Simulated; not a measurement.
Run report: SiNHF3, frequency calculation

- system: SiNHF3, multiplicity 2
- method: HF/6-31G*, UHF

The geometry was optimised with HF/6-31G*. Figures and captions count atoms from 1; the log counts them from 0 in places.

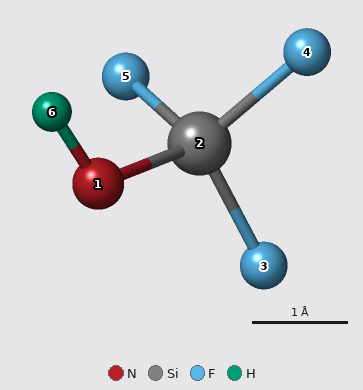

*The structure (ball-and-stick view, seen at a tilt; atoms are numbered from 1 in the order of the input).*

Input file:
```yaml
crystal:
  periodic: [false, false, false]
  atoms:
    - {symbol: "N", position_ang: [-0.963712, 0.594155, 0.724292]}
    - {symbol: Si, position_ang: [0.195388, -0.089683, -0.352741]}
    - {symbol: F, position_ang: [-0.086709, 0.387542, -1.813323]}
    - {symbol: F, position_ang: [0.128911, -1.656184, -0.332630]}
    - {symbol: F, position_ang: [1.649719, 0.353376, 0.030883]}
    - {symbol: H, position_ang: [-0.881497, 0.346993, 1.697319]}
basis:
  gaussian:
    orbitals: "6-31G*"
magnetization:
  spin_polarized: true
  initial_magnetization: 1
hamiltonian:
  xc: hf
phonons:
  temperatures:
    t_min: 298.15
    t_max: 298.15
    t_step: 1
```

Machine: 1 thread of Arm Neoverse V2, 112 GiB of memory available, shared host.

Launch command:
```bash
dft run run.yaml --threads 1 --pin off --max-ram 3480MiB --events-out events.jsonl --progress --plain --runs-dir runs
```

Output:
```
Functional definition: HF
  name "HF"
  exchange = exact_x
  correlation = 0
763 factors; integrals over basis functions are off by at most 4.1e-4 eV
mean field evaluation 1: about -17479.1818 eV, gradient 2.8e1 eV
mean field evaluation 2: about -17479.2368 eV, gradient 2.8e1 eV
mean field evaluation 4: about -17481.9190 eV, gradient 2.0e0 eV
mean field evaluation 8: about -17481.9479 eV, gradient 2.7e-1 eV
mean field evaluation 16: about -17481.9490 eV, gradient 2.8e-5 eV
mean field evaluation 32: about -17480.9489 eV, gradient 2.5e-1 eV
mean field evaluation 64: about -17480.8138 eV, gradient 2.5e0 eV
mean field -17481.94901249 eV, -642.4497765183 hartree, gradient 2.8e-5 eV, S^2 0.756600; 0 other end points of the search recorded, 0 dependent functions left out
the calculation of the forces begins
reference -17481.94901249 eV, -642.4497765183 hartree; 25, 24 occupied and 56, 57 virtual orbitals, 763 factors
these checks for a lower state are left out or cut short: stability, starts, cluster_reference, orbital_swaps, neighbouring_geometries, increment
763 factors; integrals over basis functions are off by at most 4.1e-4 eV
mean field -17481.94896822 eV, -642.4497748915 hartree, gradient 2.5e-6 eV, S^2 0.756589; 0 other end points of the search recorded, 0 dependent functions left out
[... from here on the field's lines of each further geometry are left out, up to the last ...]
the calculation of the forces begins
reference -17481.94887053 eV, -642.4497713013 hartree; 25, 24 occupied and 56, 57 virtual orbitals, 763 factors
these checks for a lower state are left out or cut short: stability, starts, cluster_reference, orbital_swaps, neighbouring_geometries, increment
763 factors; integrals over basis functions are off by at most 4.0e-4 eV
mean field -17481.94886893 eV, -642.4497712427 hartree, gradient 3.0e-6 eV, S^2 0.756578; 0 other end points of the search recorded, 0 dependent functions left out
the calculation of the forces begins
reference -17481.94886893 eV, -642.4497712427 hartree; 25, 24 occupied and 56, 57 virtual orbitals, 763 factors
Total energy: -17481.94901249 eV, -642.4497765183 hartree
Atom 0 at    -0.963712     0.594155     0.724292 Å, force     0.000026    -0.000055    -0.000021 eV/Å
Atom 1 at     0.195388    -0.089683    -0.352741 Å, force    -0.000058    -0.000018     0.000041 eV/Å
Atom 2 at    -0.086709     0.387542    -1.813323 Å, force     0.000053    -0.000026     0.000011 eV/Å
Atom 3 at     0.128911    -1.656184    -0.332630 Å, force    -0.000077    -0.000021    -0.000043 eV/Å
Atom 4 at     1.649719     0.353376     0.030883 Å, force     0.000063     0.000097    -0.000022 eV/Å
Atom 5 at    -0.881497     0.346993     1.697319 Å, force    -0.000008     0.000023     0.000034 eV/Å
Dipole moment:    -0.019599    -0.063448     0.413065 e Å
Vibrations: 27.83 252.47 261.23 367.35 371.43 409.65 790.39 857.94 1008.68 1069.82 1092.53 3733.95 cm⁻¹, zero-point energy 0.635002 eV
```

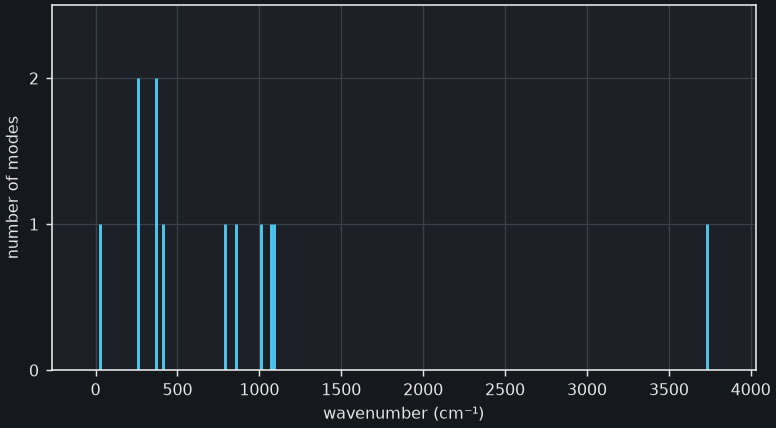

*Harmonic vibrational wavenumbers from the force constants; neighbouring modes closer than 17 cm⁻¹ are counted in one stick.*

12 modes from 28 to 3734 cm⁻¹, none imaginary.

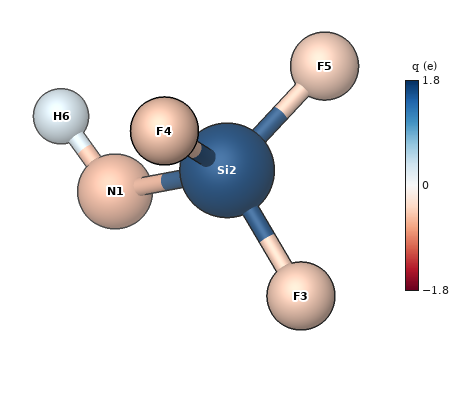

*Mulliken charges, as the colour of each atom (ball-and-stick view, seen at a tilt; atoms are numbered from 1 in the order of the input; Mulliken charges depend strongly on the basis).*

By element: N −0.65, Si +1.69, F −0.47 and H +0.38 e.

Results in brief:

```csv
quantity,value
outcome,converged
total energy,−642.449777 hartree
basis functions,81
largest force,0.000 eV/Å
⟨S²⟩,0.757
zero-point energy,0.023336 hartree
dipole moment,2.01 D
"wavenumbers, lowest and highest",28 and 3734 cm⁻¹
wall time,42 s
peak memory,0.18 GiB
```
